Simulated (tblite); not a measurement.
```xyz
22
charge 0, multiplicity 1
C     1.2192    2.9571   -0.3848
C     0.6533    1.9134   -0.2345
C    -0.0183    0.6538   -0.0579
C    -0.7420    0.1082   -1.3234
C    -1.6838   -0.9629   -0.7480
C    -1.3843   -0.9180    0.7717
C     0.0190   -1.4383    0.9129
C     0.8351   -0.5075    0.4250
C     2.3071   -0.5814    0.2397
F     2.8035   -1.7842    0.5803
F     2.9779    0.3228    0.9769
F     2.6754   -0.3700   -1.0382
C    -1.1586    0.5834    0.9758
H     1.7163    3.8715   -0.5119
H    -1.2917    0.9158   -1.8047
H    -0.0271   -0.2944   -2.0391
H    -2.7282   -0.7102   -0.9262
H    -1.4937   -1.9518   -1.1626
H    -2.1329   -1.4035    1.3916
H     0.2831   -2.4166    1.2709
H    -2.0150    1.1967    0.7047
H    -0.8249    0.8354    1.9809
```

Work out the structure from the coordinates.

The molecule is C₁₀H₉F₃. Its SMILES string is `C#C[C@@]12CC[C@@H](C=C1C(F)(F)F)C2`. Independent rings (smallest set): 2 of 5 members. Among its groups: alkene, alkyne, C–F bond. The point group is C1. Coordination, clear cases only: 2 C linear; 5 C tetrahedral; 2 C trigonal planar.

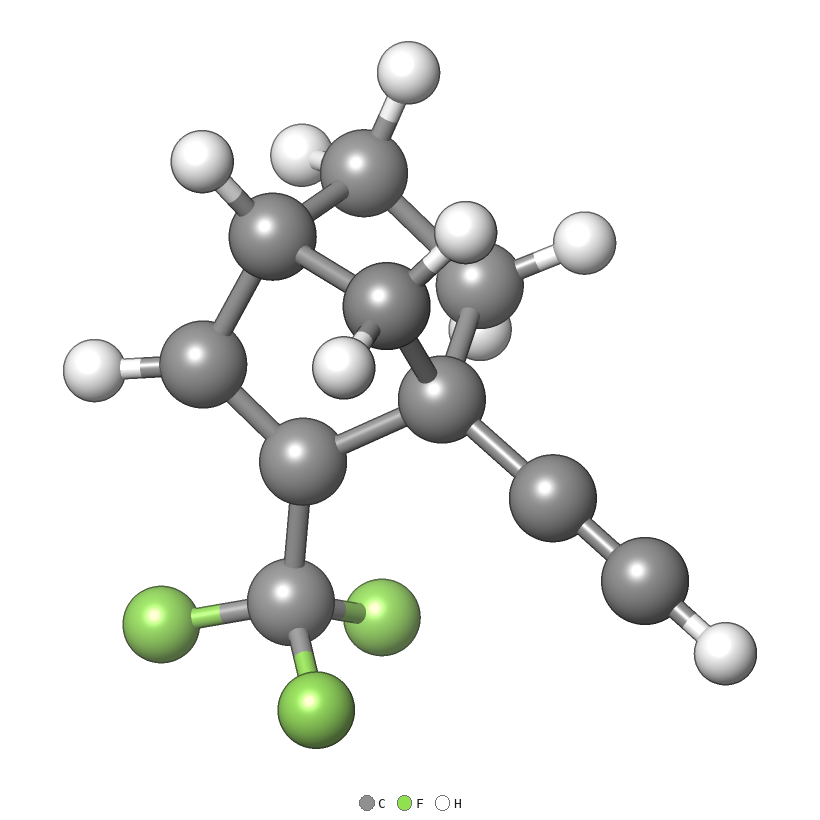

Source: calculation with tblite.

Timing: the GFN2-xTB harmonic vibrations run behind this (22 atoms in its input) took 0.85 s on 2 threads of AMD EPYC 9R45, with a peak memory of 0.18 GiB. The host was shared with other jobs, which can slow a run.
